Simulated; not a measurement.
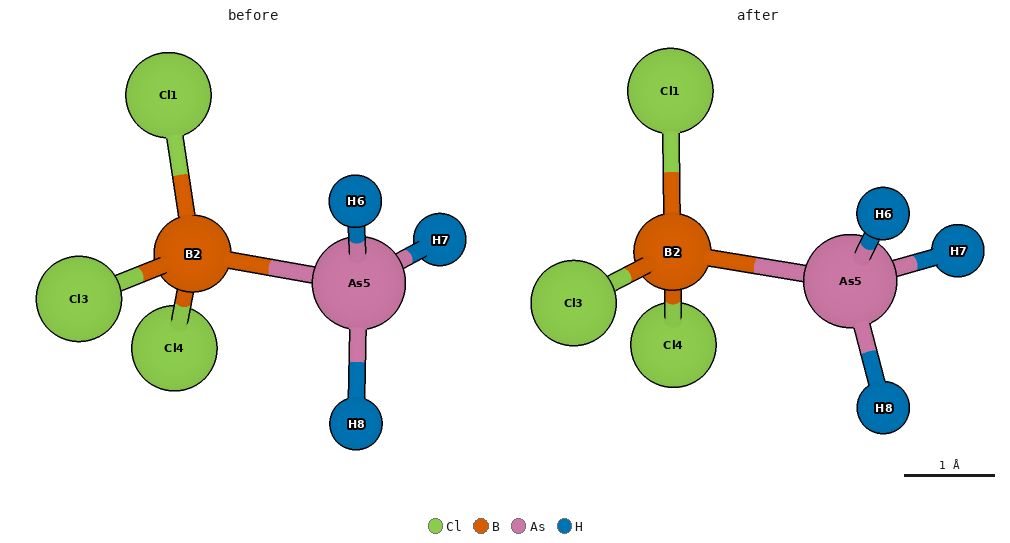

The structure of BAsH$_{3}$Cl$_{3}$ (coarse preliminary run) before (left) and after (right) a relaxation, at one scale.

The picture is a ball-and-stick view, seen at a tilt.

The start comes from a force field.

Theory: RKS PBE-D4/def2-SVP. (force threshold 0.03 eV/Å; at most 200 steps)

> Summarise the run.

H8 moves most after the best rigid fit: 0.32 Å. By element the largest moves are H 0.32 Å, B 0.30 Å, As 0.16 Å, Cl 0.13 Å. Among the contacts that change: B2–As5 2.044 → 2.184 Å, As5–H8 1.597 → 1.521 Å, As5–H6 1.584 → 1.521 Å, B2–Cl4 1.860 → 1.824 Å. Bond angles that change, for instance: H7–As5–H8 117.0° → 100.0°, B2–As5–H6 101.2° → 117.8°, B2–As5–H7 101.7° → 117.9°. After 5 accepted moves (6 points after the start) the energy has fallen by 21.1 kcal/mol. Largest force component: 1.8 eV/Å at the start, 0.028 eV/Å at the end. The line search rejected the trial step at point 4 of the run, counted from 0.

Run time: a run of the calculation behind this (8 atoms in its input) took 12 s on 4 threads of Arm Neoverse V1. Command: `dft run in.yaml --threads 4 --pin off --events-out ev --progress --plain --max-ram 10444MiB`. The host was shared, and the program was a development build.
